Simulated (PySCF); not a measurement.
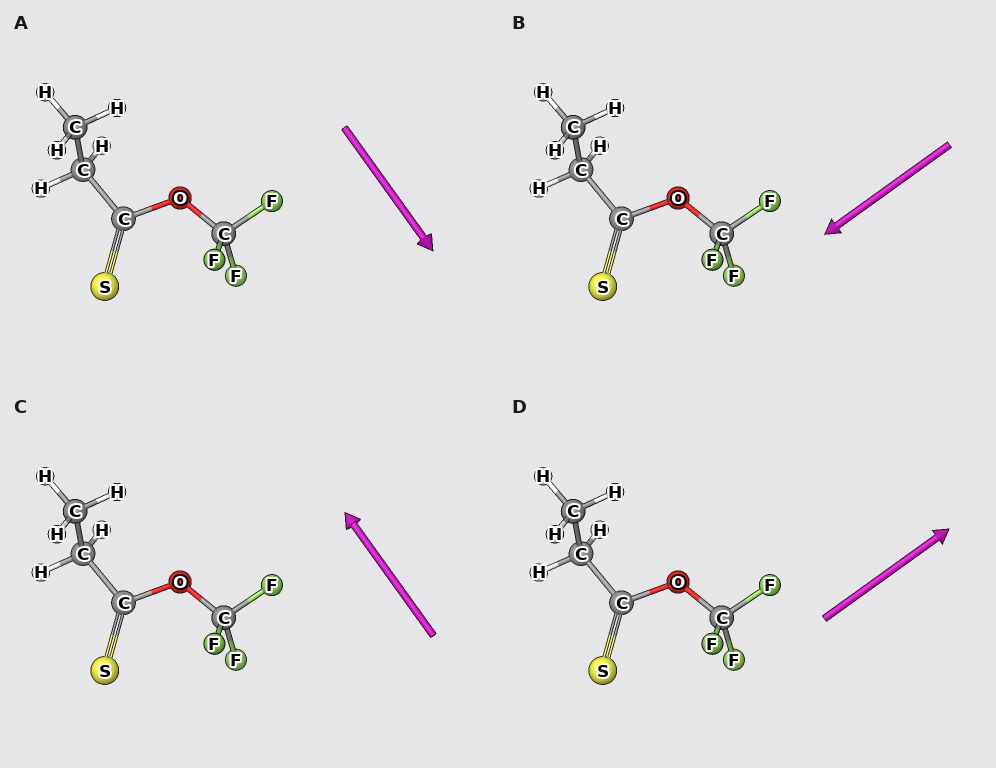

The same molecule four times, each with an arrow. The geometry was computed by an optimisation with GFN2-xTB. No frequency run is at hand to confirm it as a minimum. Level of theory: PBE0/pcSseg-1, gas phase (PySCF 2.14.0).

Which arrow points along the dipole moment, from the negative to the positive end?

C. The dipole moment is 2.97 D.

Time and hardware: the PBE0/pcSseg-1 NMR shielding run behind this (14 atoms in its input) took 26 s on one thread of Arm Neoverse V1, with a peak memory of 0.83 GiB. The host was shared, so the time is rough.
